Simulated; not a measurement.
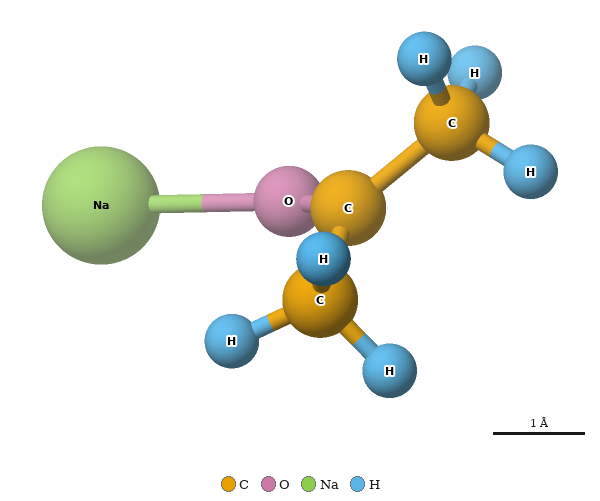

The structure as given in the input (ball-and-stick view, seen at a tilt). Sticks mark near contacts. Bond lengths as drawn: C–C 1.50 Å, C–H 1.09 to 1.10 Å, C–O 1.21 Å and Na–O 2.34 Å.

C$_{3}$H$_{6}$NaO (charge +1): single-point calculation

C$_{3}$H$_{6}$NaO, charge +1, computed with RKS wB97M-V/def2-TZVPP.

The geometry comes from this level: PBE0-D4/def2-TZVPP.

## The input
```yaml
crystal:
  periodic: [false, false, false]
  atoms:
    - { symbol: C, position_ang: [-1.97929738, 0.93897932, -0.05627725] }
    - { symbol: C, position_ang: [-0.7549876, 0.1713005, -0.44967654] }
    - { symbol: C, position_ang: [-0.53968031, -0.06946717, -1.9127251] }
    - { symbol: O, position_ang: [0.03587691, -0.22286652, 0.38422184] }
    - { symbol: Na, position_ang: [2.24360118, -0.56370946, 1.09163514] }
    - { symbol: H, position_ang: [-2.13395427, 0.88693885, 1.01869065] }
    - { symbol: H, position_ang: [-2.85933476, 0.57308821, -0.58892559] }
    - { symbol: H, position_ang: [-1.84532067, 1.98538686, -0.34989717] }
    - { symbol: H, position_ang: [-1.24074608, -0.83780929, -2.25182198] }
    - { symbol: H, position_ang: [0.47668694, -0.41109893, -2.09897464] }
    - { symbol: H, position_ang: [-0.75273656, 0.83157103, -2.49256902] }
total_charge: 1
basis:
  gaussian: { orbitals: def2-TZVPP }
hamiltonian:
  xc: { name: wB97M-V }
```

Hardware: 4 threads of Arm Neoverse N1, 98 GiB of memory available, shared host.

Run as:
```bash
dft run input.yaml --threads 4 --pin off --max-ram 10240MiB --backend cpu --events-out ev --progress --plain --runs-dir out
```

## The program's output
```
Engine: dft, aarch64-unknown-linux-gnu
Functional definition: wB97M-V
  parameter omega = 0.3/bohr
  parameter cx = 0.15
  parameter cx01 = 1.007
  parameter cx10 = 0.259
  parameter css00 = 0.443
  parameter css04 = -1.437
  parameter css10 = -4.535
  parameter css20 = -3.390
  parameter css43 = 4.278
  parameter cos00 = 1.000
  parameter cos10 = 1.358
  parameter cos20 = 2.924
  parameter cos21 = -8.812
  parameter cos60 = -1.390
  parameter cos61 = 9.142
  parameter b = 6.0
  parameter c = 0.01
  gx(w, u) = 1 - cx + cx01*u + cx10*w
  gss(w, u) = css00 + css04*u^4 + css10*w + css20*w^2 + css43*w^4*u^3
  gos(w, u) = cos00 + cos10*w + (cos20 + cos21*u)*w^2 + (cos60 + cos61*u)*w^6
  exchange = spin_sum(e_x_unif_sr(omega)*gx(b97_w, b97_u_x)) + cx*exact_x_sr(omega) + exact_x_lr(omega)
  correlation = spin_sum(e_c_pw_mod_same_spin*gss(b97_w, b97_u_same))
      + integral(e_c_pw_mod_opposite_spin*gos(b97_w_opposite, b97_u_opposite)) + vv10(b, c)
1322 factors; their error is unknown
395 factors; integrals over basis functions are off by at most 2.3e-5 eV
mean field evaluation 1: about -9655.7119 eV, gradient 7.7e1 eV
mean field evaluation 2: about -9657.2497 eV, gradient 7.5e1 eV
mean field evaluation 4: about -9667.1665 eV, gradient 2.6e0 eV
mean field evaluation 8: about -9667.1947 eV, gradient 4.5e-2 eV
mean field evaluation 16: about -9667.1947 eV, gradient 6.3e-5 eV
mean field -9667.19465896 eV, -355.2628510569 hartree, gradient 6.3e-5 eV, S^2 0.000000; 0 other end points of the search recorded, 0 dependent functions left out
reference -9667.19473610 eV, -355.2628538918 hartree; 21, 21 occupied and 219, 219 virtual orbitals, 1322 factors
Total energy: -9667.19473610 eV, -355.2628538918 hartree
```

## Results in brief

```tsv
quantity	value
outcome	converged
total energy	−9667.1947 eV
SCF solution under orbital rotations	stable
wall time	14 s (CPU time 52 s)
peak memory	0.64 GiB
```
